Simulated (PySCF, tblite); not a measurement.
# C₃H₁₀GeN₂Si: geometry, infrared bands and NMR shifts

Aim: predict the infrared bands and NMR shifts of C₃H₁₀GeN₂Si (`C[Si@H](CC#N)[GeH2][NH2]`).

The runs use tblite 0.8.0 and PySCF 2.14.0, with density-fitted response routines of our own; the level of theory stands in each step. All values are computed, except where a source is named. Atoms count from 0, in the outputs and in this text.

### 1 The starting structure

17 atoms, charge 0, multiplicity 1; geometry from: force field or distance geometry start.

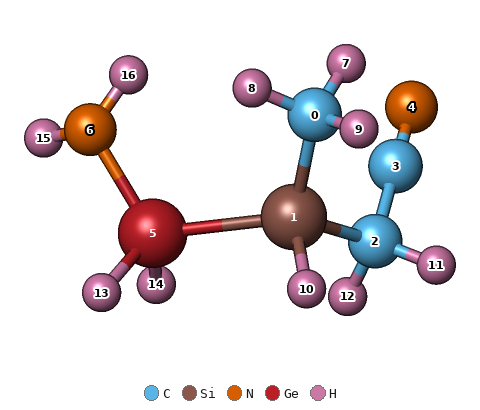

As it starts; carbon blue, silicon brown, nitrogen orange, germanium red, hydrogen pink, atoms numbered.

### 2 Relaxing the molecule with GFN2-xTB

The job: settings as JSON, then the geometry in Å.

```
{"job": {"kind": "relax", "xc": "GFN2-xTB", "basis": "xTB"}, "charge": 0, "multiplicity": 1}
C     -0.640400    -1.596300    -0.983200
Si    -0.480800    -0.526800     0.508600
C     -1.756800     0.806900     0.630800
C     -1.957600     1.548600    -0.615000
N     -2.115800     2.104700    -1.591300
Ge     1.640300     0.254500     0.895200
N      2.741700     0.250600    -0.594000
H     -1.046500    -1.066800    -1.863200
H      0.351300    -2.027300    -1.257900
H     -1.331600    -2.460600    -0.752200
H     -0.776300    -1.429000     1.670100
H     -2.720300     0.333700     0.949900
H     -1.422800     1.500100     1.452700
H      2.331200    -0.656200     1.960900
H      1.502400     1.679500     1.537600
H      3.434700     1.027100    -0.469200
H      2.240500     0.269400    -1.489700
```

Command:

```bash
> OMP_NUM_THREADS=1 python probes_run.py task.json out
```

This one command runs all jobs of the session in turn.

The log of the run:

```text
step      E/eV     max force
  0    -570.26535    2.560
  1    -570.38476    4.736
  2    -570.49988    1.970
  3    -570.56320    0.444
  4    -570.59291    0.358
  5    -570.63312    0.427
  6    -570.64699    0.319
  7    -570.66473    0.324
  8    -570.67888    0.335
  9    -570.69228    0.373
 10    -570.69883    0.266
 11    -570.70199    0.120
 12    -570.70409    0.148
 13    -570.70694    0.190
 14    -570.71016    0.257
 15    -570.71302    0.213
 16    -570.71516    0.112
 17    -570.71716    0.169
 18    -570.71980    0.172
 19    -570.72322    0.236
 20    -570.72693    0.208
 21    -570.73081    0.227
 22    -570.73548    0.341
 23    -570.74151    0.360
 24    -570.74813    0.246
 25    -570.75373    0.185
 26    -570.75766    0.141
 27    -570.76077    0.202
 28    -570.76372    0.224
 29    -570.76683    0.169
 30    -570.76966    0.110
 31    -570.77230    0.115
 32    -570.77358    0.120
 33    -570.77503    0.096
 34    -570.77588    0.062
 35    -570.77671    0.082
 36    -570.77746    0.071
 37    -570.77812    0.054
 38    -570.77862    0.052
 39    -570.77903    0.054
 40    -570.77945    0.063
 41    -570.77993    0.054
 42    -570.78042    0.051
 43    -570.78081    0.053
 44    -570.78125    0.054
 45    -570.78168    0.062
 46    -570.78213    0.066
 47    -570.78255    0.061
 48    -570.78295    0.048
 49    -570.78342    0.068
 50    -570.78404    0.084
 51    -570.78482    0.093
 52    -570.78555    0.089
 53    -570.78615    0.059
 54    -570.78667    0.070
 55    -570.78723    0.068
 56    -570.78788    0.096
 57    -570.78853    0.089
 58    -570.78912    0.071
 59    -570.78980    0.080
 60    -570.79083    0.101
 61    -570.79219    0.126
 62    -570.79318    0.102
 63    -570.79366    0.041
 64    -570.79389    0.077
 65    -570.79413    0.040
 66    -570.79460    0.055
 67    -570.79501    0.056
 68    -570.79542    0.055
 69    -570.79581    0.060
 70    -570.79650    0.055
 71    -570.79760    0.059
 72    -570.79860    0.078
 73    -570.79902    0.129
 74    -570.79947    0.077
 75    -570.79984    0.060
 76    -570.80024    0.035
 77    -570.80074    0.046
 78    -570.80114    0.069
 79    -570.80147    0.059
 80    -570.80169    0.058
 81    -570.80203    0.038
 82    -570.80244    0.059
 83    -570.80304    0.082
 84    -570.80367    0.092
 85    -570.80419    0.130
 86    -570.80466    0.074
 87    -570.80518    0.062
 88    -570.80582    0.053
 89    -570.80627    0.042
 90    -570.80651    0.035
 91    -570.80669    0.031
 92    -570.80687    0.033
 93    -570.80705    0.031
 94    -570.80720    0.031
 95    -570.80732    0.037
 96    -570.80745    0.040
 97    -570.80760    0.031
 98    -570.80785    0.037
 99    -570.80801    0.032
100    -570.80815    0.028
101    -570.80829    0.024
102    -570.80847    0.033
103    -570.80875    0.048
104    -570.80920    0.054
105    -570.80980    0.060
106    -570.81049    0.057
107    -570.81110    0.058
108    -570.81150    0.120
109    -570.81176    0.082
110    -570.81211    0.076
111    -570.81243    0.038
112    -570.81267    0.045
113    -570.81290    0.037
114    -570.81309    0.026
115    -570.81321    0.020
116    -570.81331    0.021
117    -570.81341    0.022
118    -570.81350    0.028
119    -570.81356    0.016
120    -570.81360    0.020
121    -570.81364    0.026
122    -570.81370    0.035
123    -570.81381    0.052
124    -570.81398    0.054
125    -570.81417    0.050
126    -570.81433    0.033
127    -570.81441    0.016
128    -570.81445    0.033
129    -570.81450    0.021
130    -570.81458    0.032
131    -570.81476    0.041
132    -570.81495    0.038
133    -570.81513    0.030
134    -570.81527    0.031
135    -570.81539    0.033
136    -570.81552    0.035
137    -570.81567    0.035
138    -570.81584    0.038
139    -570.81607    0.072
140    -570.81638    0.041
141    -570.81677    0.050
142    -570.81717    0.054
143    -570.81750    0.041
144    -570.81773    0.045
145    -570.81801    0.044
146    -570.81834    0.059
147    -570.81885    0.072
148    -570.81955    0.072
149    -570.82035    0.156
150    -570.82130    0.072
151    -570.82278    0.083
152    -570.82324    0.106
153    -570.82344    0.081
154    -570.82384    0.041
155    -570.82397    0.043
156    -570.82407    0.044
157    -570.82423    0.038
158    -570.82436    0.026
159    -570.82449    0.023
160    -570.82458    0.024
161    -570.82468    0.030
162    -570.82480    0.032
163    -570.82492    0.027
164    -570.82502    0.028
165    -570.82510    0.017
166    -570.82517    0.022
167    -570.82522    0.017
168    -570.82527    0.016
169    -570.82533    0.023
170    -570.82542    0.028
171    -570.82557    0.031
172    -570.82583    0.028
173    -570.82618    0.038
174    -570.82662    0.051
175    -570.82713    0.086
176    -570.82767    0.099
177    -570.82806    0.072
178    -570.82822    0.084
179    -570.82863    0.054
180    -570.82876    0.044
181    -570.82892    0.034
182    -570.82912    0.035
183    -570.82925    0.032
184    -570.82938    0.021
185    -570.82945    0.048
186    -570.82952    0.054
187    -570.82960    0.050
188    -570.82970    0.056
189    -570.82982    0.053
190    -570.82991    0.036
191    -570.82999    0.028
192    -570.83009    0.033
193    -570.83017    0.019
194    -570.83025    0.033
195    -570.83034    0.034
196    -570.83050    0.026
197    -570.83058    0.028
198    -570.83075    0.030
199    -570.83093    0.035
200    -570.83117    0.039
201    -570.83139    0.028
202    -570.83157    0.019
203    -570.83167    0.019
204    -570.83173    0.043
205    -570.83178    0.020
206    -570.83184    0.023
207    -570.83188    0.017
208    -570.83191    0.017
209    -570.83193    0.011
210    -570.83195    0.009
```

Step by step: (not every step is listed)

| step | energy from step 0 (eV) | largest force (eV/Å) |
| --- | --- | --- |
| 0 | 0.0000 | 2.5596 |
| 1 | -0.1194 | 4.7364 |
| 2 | -0.2345 | 1.9698 |
| 3 | -0.2979 | 0.4440 |
| 4 | -0.3276 | 0.3579 |
| 5 | -0.3678 | 0.4268 |
| 6 | -0.3816 | 0.3187 |
| 7 | -0.3994 | 0.3239 |
| 8 | -0.4135 | 0.3349 |
| 27 | -0.4954 | 0.2023 |
| 46 | -0.5168 | 0.0657 |
| 65 | -0.5288 | 0.0402 |
| 84 | -0.5383 | 0.0919 |
| 103 | -0.5434 | 0.0475 |
| 122 | -0.5484 | 0.0349 |
| 141 | -0.5514 | 0.0500 |
| 160 | -0.5592 | 0.0237 |
| 179 | -0.5633 | 0.0537 |
| 198 | -0.5654 | 0.0301 |
| 205 | -0.5664 | 0.0201 |
| 206 | -0.5665 | 0.0231 |
| 207 | -0.5665 | 0.0167 |
| 208 | -0.5666 | 0.0175 |
| 209 | -0.5666 | 0.0110 |
| 210 | -0.5666 | 0.0095 |

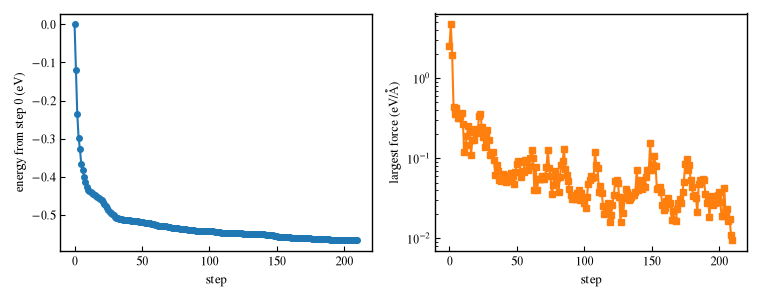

Energy and force, step by step.

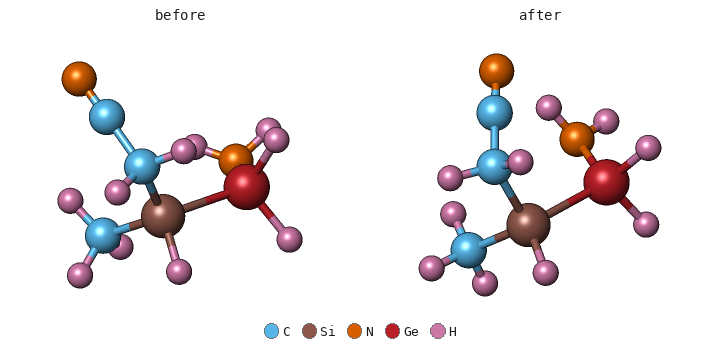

Before and after, at one scale.

Distances of close pairs at the start and the end, largest changes first:

| bond | before (Å) | after (Å) | change (Å) |
| --- | --- | --- | --- |
| Si1–C2 | 1.850 | 1.939 | +0.089 |
| Si1–Ge5 | 2.293 | 2.351 | +0.057 |
| C0–Si1 | 1.842 | 1.899 | +0.057 |
| Ge5–H13 | 1.563 | 1.511 | -0.051 |
| C0–H9 | 1.131 | 1.087 | -0.044 |
| C2–C3 | 1.464 | 1.423 | -0.041 |
| Ge5–H14 | 1.569 | 1.529 | -0.041 |
| N6–H15 | 1.048 | 1.011 | -0.037 |

The end geometry stands in the next job.

### 3 Vibrational analysis with GFN2-xTB

The job: settings as JSON, then the geometry in Å.

```
{"job": {"kind": "ir", "xc": "GFN2-xTB", "basis": "xTB"}, "charge": 0, "multiplicity": 1}
C     -0.645005    -1.901153    -0.731042
Si    -0.513390    -0.699911     0.734331
C     -1.836238     0.688717     0.450154
C     -1.282811     1.640212    -0.451110
N     -0.763216     2.366496    -1.169710
Ge     1.604753     0.312247     0.853843
N      2.159213     0.677961    -0.838304
H     -0.420243    -1.390234    -1.664434
H      0.069466    -2.712127    -0.623414
H     -1.635029    -2.340892    -0.817954
H     -0.930844    -1.367105     1.980409
H     -2.757886     0.282489     0.034166
H     -2.072092     1.188139     1.390269
H      2.708862    -0.574869     1.381519
H      1.666192     1.529550     1.776426
H      3.097953     1.039591    -0.937717
H      1.543318     1.272918    -1.377343
```

The log of the run:

```text
mode    cm-1     km/mol
  1      26.6      5.41
  2      45.7      0.24
  3      80.0      3.13
  4     100.8      1.09
  5     115.4      1.24
  6     138.7      5.10
  7     156.5      3.55
  8     219.4      9.21
  9     251.2     29.35
 10     345.8     13.21
 11     369.6     31.63
 12     371.5     15.61
 13     467.4      2.80
 14     547.1    165.90
 15     588.9    155.04
 16     610.9     27.52
 17     611.6    119.04
 18     656.3    167.42
 19     675.8     35.33
 20     695.1    111.62
 21     711.2     34.14
 22     770.8    130.00
 23     810.8    365.87
 24     815.2    120.45
 25     837.7     67.11
 26     866.2    155.56
 27    1019.4     13.65
 28    1067.6      1.29
 29    1154.2     80.42
 30    1361.7     13.80
 31    1411.2      8.00
 32    1466.0      1.21
 33    1473.5      0.98
 34    1504.4     37.16
 35    1770.7    536.46
 36    1919.9    552.07
 37    2162.4    366.14
 38    2386.9    265.54
 39    2979.2     12.69
 40    2987.3     10.27
 41    3024.0     12.14
 42    3028.5     22.82
 43    3039.4     15.21
 44    3408.7      0.26
 45    3433.5      2.19
```

Which atoms move in the most intense modes:

| cm⁻¹ | km/mol | atoms |
| --- | --- | --- |
| 547 | 165.9 | N6 36 %, H16 20 %, H14 17 %, H15 12 % |
| 656 | 167.4 | H14 46 %, H13 15 %, C2 10 % |
| 811 | 365.9 | H9 29 %, H7 17 %, C0 11 % |
| 866 | 155.6 | H13 50 %, H14 39 % |
| 1771 | 536.5 | H14 95 % |
| 1920 | 552.1 | H13 95 % |
| 2162 | 366.1 | H10 97 % |
| 2387 | 265.5 | C3 60 %, N4 39 % |

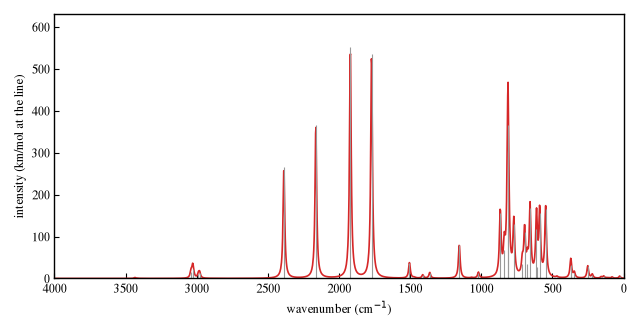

The infrared spectrum from these modes, unscaled. Lines are broadened to a width of 14 cm⁻¹ (Lorentzian).

### 4 Shielding tensors: PBE0/pcSseg-1

Same as in step 3 but for these lines:

```diff
@@ -1,2 +1,2 @@
-{"job": {"kind": "ir", "xc": "GFN2-xTB", "basis": "xTB"}, "charge": 0, "multiplicity": 1}
+{"job": {"kind": "nmr", "xc": "PBE0", "basis": "pcSseg-1"}, "charge": 0, "multiplicity": 1}
 C     -0.645005    -1.901153    -0.731042
```

With the program's defaults for keys left out, this is: GIAO PBE0/pcSseg-1 NMR shielding, non-relativistic, gas phase.

The log of the run:

```text
coarse grid: 64328 points
cycle   1  E = -2595.3069048195  dE = -8.614e-02  |g| = 1.033e+00  |ddm| = 3.814e+00
cycle   2  E = -2595.1049359958  dE =  2.020e-01  |g| = 1.373e+00  |ddm| = 1.554e+00
cycle   3  E = -2595.4049659079  dE = -3.000e-01  |g| = 3.803e-01  |ddm| = 1.176e+00
cycle   4  E = -2595.4337629729  dE = -2.880e-02  |g| = 1.046e-01  |ddm| = 2.824e-01
cycle   5  E = -2595.4356976110  dE = -1.935e-03  |g| = 3.233e-02  |ddm| = 9.421e-02
cycle   6  E = -2595.4359189218  dE = -2.213e-04  |g| = 5.493e-03  |ddm| = 2.676e-02
cycle   7  E = -2595.4359245708  dE = -5.649e-06  |g| = 1.235e-03  |ddm| = 6.627e-03
final grid: 134296 points
cycle   8  E = -2595.4359355704  dE = -1.576e-07  |g| = 1.342e-03  |ddm| = 4.315e-03
cycle   9  E = -2595.4359353614  dE =  2.090e-07  |g| = 1.747e-03  |ddm| = 3.240e-03
cycle  10  E = -2595.4359359827  dE = -6.212e-07  |g| = 3.729e-04  |ddm| = 1.672e-03
cycle  11  E = -2595.4359360120  dE = -2.930e-08  |g| = 9.116e-05  |ddm| = 2.878e-04
cycle  12  E = -2595.4359360136  dE = -1.588e-09  |g| = 9.484e-06  |ddm| = 6.831e-05
cycle  13  E = -2595.4359360136  dE = -1.501e-11  |g| = 5.339e-06  |ddm| = 1.209e-05
converged SCF energy = -2595.4359360136

GIAO shielding tensors (ppm)
atom      isotropic    diamagn.    paramagn.     s11        s22        s33       span
  0 C      192.353     253.978     -61.626    182.113    194.788    200.157     18.044
  1 Si     378.992     881.274    -502.281    340.243    387.361    409.373     69.130
  2 C      186.872     257.028     -70.157    182.115    184.510    193.990     11.875
  3 C       60.059     264.429    -204.370    -61.620    -47.280    289.076    350.696
  4 N      -24.434     341.354    -365.788   -198.593   -171.489    296.779    495.372
  5 Ge    1484.606    2758.403   -1273.797   1342.158   1436.115   1675.544    333.386
  6 N      277.141     320.628     -43.488    236.911    262.977    331.533     94.622
  7 H       30.672      32.767      -2.095     25.926     29.860     36.229     10.304
  8 H       31.280      30.361       0.919     25.945     28.710     39.186     13.240
  9 H       31.310      29.849       1.461     26.248     28.098     39.585     13.337
 10 H       27.213      29.375      -2.162     24.071     24.576     32.992      8.920
 11 H       30.133      29.606       0.527     25.683     27.398     37.317     11.635
 12 H       29.997      29.425       0.572     25.346     27.302     37.342     11.996
 13 H       27.148      30.041      -2.893     20.783     22.085     38.576     17.793
 14 H       26.484      30.361      -3.876     20.099     21.124     38.230     18.131
 15 H       32.108      30.795       1.313     22.869     27.310     46.145     23.276
 16 H       31.300      35.596      -4.296     21.241     28.924     43.737     22.496
```

Run time: 84 s. Hardware: 1 thread of Arm Neoverse N1, shared host; peak memory 0.93 GiB.

Shifts follow as δ = σ(reference) − σ, with reference shieldings (ppm) from runs at the same level and on the same kind of geometry: ¹H TMS 31.72, ¹³C TMS 186.9, ²⁹Si TMS 349.2, ¹⁵N NH3 267.7, ⁷³Ge GeMe4 1331. The references are single molecules in the gas phase, so shifts against H2O, NH3, PH3, H3PO4 or CFCl3 are not on the usual liquid scales and can be off by tens of ppm. Atoms listed in one row are averaged.

| atoms | environment | σ (ppm) | δ (ppm) |
| --- | --- | --- | --- |
| C3 | nitrile carbon | 60.1 | 126.9 |
| C2 | sp3 CH2 bonded to Si, α to a nitrile | 186.9 | 0.1 |
| C0 | methyl carbon bonded to Si | 192.4 | -5.4 |
| H14 | hydrogen on a germanium bonded to N, Si | 26.48 | 5.23 |
| H13 | hydrogen on a germanium bonded to N, Si | 27.15 | 4.57 |
| H10 | hydrogen on a silicon bonded to 2 C, Ge | 27.21 | 4.50 |
| H12 | hydrogen on an sp3 CH2 bonded to Si, α to a nitrile | 30.00 | 1.72 |
| H11 | hydrogen on an sp3 CH2 bonded to Si, α to a nitrile | 30.13 | 1.58 |
| H7, H8, H9 | hydrogen on a methyl carbon bonded to Si | 31.09 | 0.63 |
| H15, H16 | hydrogen on a nitrogen bonded to Ge | 31.70 | 0.01 |
| Si1 | silicon bonded to 2 C, Ge, H | 379.0 | -29.8 |
| N4 | nitrile nitrogen | -24.4 | 292.2 |
| N6 | nitrogen bonded to Ge, 2 H | 277.1 | -9.4 |
| Ge5 | germanium bonded to N, Si, 2 H | 1485 | -154 |

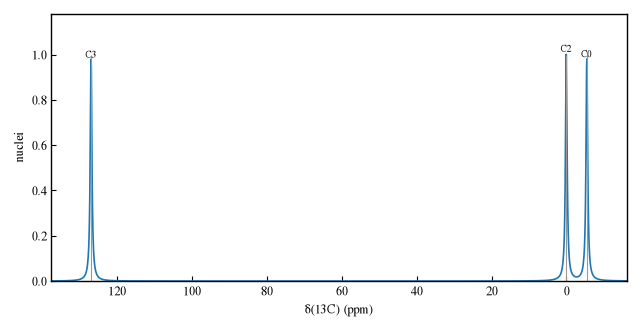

¹³C lines at the computed shifts, without couplings. Lines are broadened to a width of 0.53 ppm (Lorentzian).

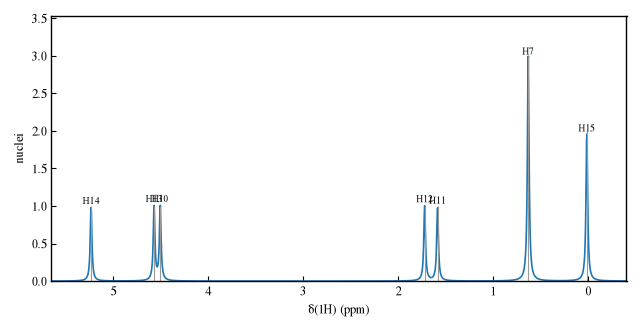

¹H lines at the computed shifts, without couplings. Lines are broadened to a width of 0.02 ppm (Lorentzian).

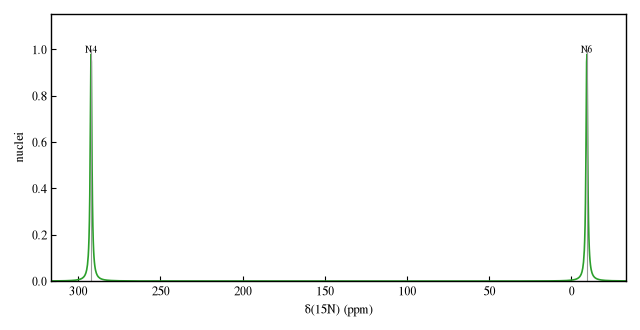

¹⁵N lines at the computed shifts, without couplings. Lines are broadened to a width of 1 ppm (Lorentzian).

Charges from the same density, by scheme (e):

| atoms | Mulliken | IAO | Hirshfeld | ESP fit |
| --- | --- | --- | --- | --- |
| C0 | -0.60 | -0.70 | -0.21 | -0.54 |
| Si1 | 0.65 | 0.66 | 0.31 | 0.48 |
| C2 | -0.48 | -0.57 | -0.13 | -0.45 |
| C3 | 0.04 | 0.15 | 0.08 | 0.41 |
| N4 | -0.28 | -0.28 | -0.23 | -0.49 |
| Ge5 | 0.21 | 0.48 | 0.27 | 0.28 |
| N6 | -0.68 | -0.81 | -0.33 | -0.94 |

Hirshfeld charges:

C0 -0.21; Si1 0.31; C2 -0.13; C3 0.08; N4 -0.23; Ge5 0.27; N6 -0.33; H7 0.05; H8 0.05; H9 0.05; H10 -0.08; H11 0.07; H12 0.07; H13 -0.08; H14 -0.09; H15 0.11; H16 0.09

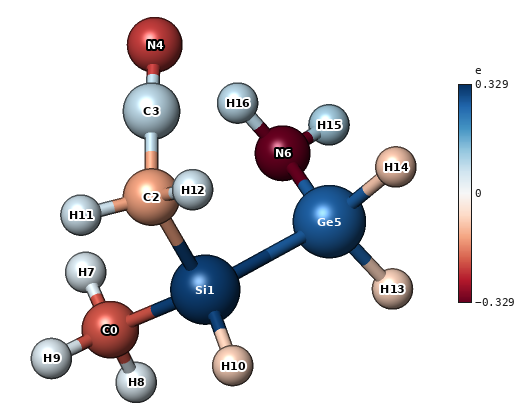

Hirshfeld charges, as colours on the atoms.

Mayer bond orders: C0–Si1 0.99, Si1–C2 0.80, C2–C3 1.05, C3–N4 2.98, Si1–Ge5 0.91, Ge5–N6 0.96.

Orbitals, density, ELF and potential are computed afterwards from the orbital file.

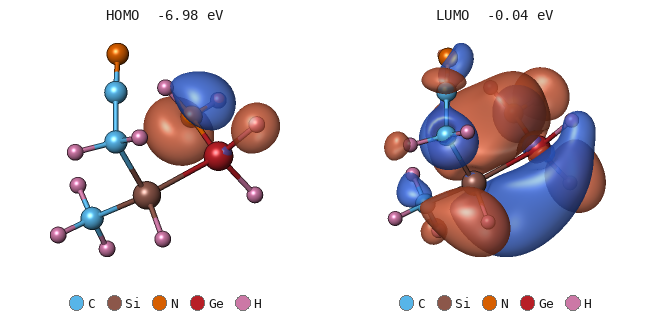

Frontier orbitals at PBE0/pcSseg-1; each surface holds 70 % of the orbital's density, blue and red mark the sign.

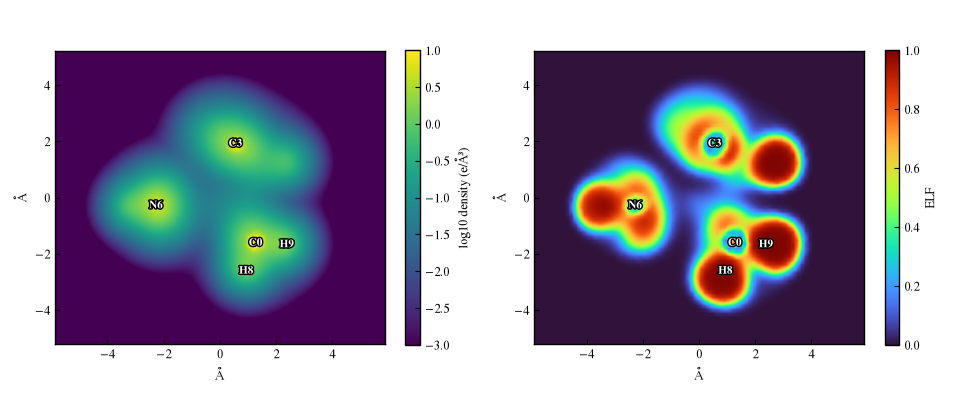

Density (left) and ELF (right) in a plane through or near 5 of the atoms.

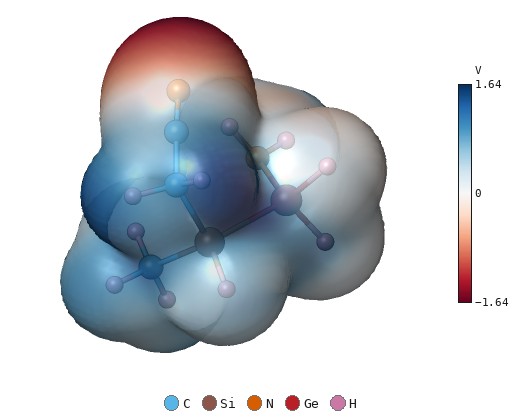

The potential that a unit positive charge feels on the 0.002 e/bohr³ surface, from -1.64 V near N4 to 1.36 V near H11.

### 5 Outcome

```
                                                              quantity                                         value
                             strongest single infrared mode (GFN2-xTB)                         1920 cm⁻¹, 552 km/mol
                                          zero-point energy (GFN2-xTB)                                 75.0 kcal/mol
                                ¹³C shifts against TMS (PBE0/pcSseg-1)                          126.9, 0.1, -5.4 ppm
¹H shifts against TMS (PBE0/pcSseg-1, means over atoms taken as alike)  5.23, 4.57, 4.50, 1.72, 1.58, 0.63, 0.01 ppm
                               ²⁹Si shifts against TMS (PBE0/pcSseg-1)                                     -29.8 ppm
                                ¹⁵N shifts against NH3 (PBE0/pcSseg-1)                               292.2, -9.4 ppm
                             ⁷³Ge shifts against GeMe4 (PBE0/pcSseg-1)                                      -154 ppm
                                 surface potential, least and greatest                            -1.64 V and 1.36 V
```

**Reading.** The optimisation took 210 steps and gained 0.567 eV; among the close pairs (by a distance rule), Si1–C2 changed most, from 1.850 to 1.939 Å. No mode is imaginary among the 45: a minimum at this level. The strongest single mode, at 1920 cm⁻¹, moves mainly H13. Unscaled tight-binding wavenumbers are off by several per cent, some by more. Its intensities can rank the bands wrongly. At PBE0/pcSseg-1: Shielding is most anisotropic at N4 (span 495 ppm, paramagnetic term -366 ppm). Spin-orbit coupling is left out, which matters for shieldings and couplings at and beside the heavy atoms.
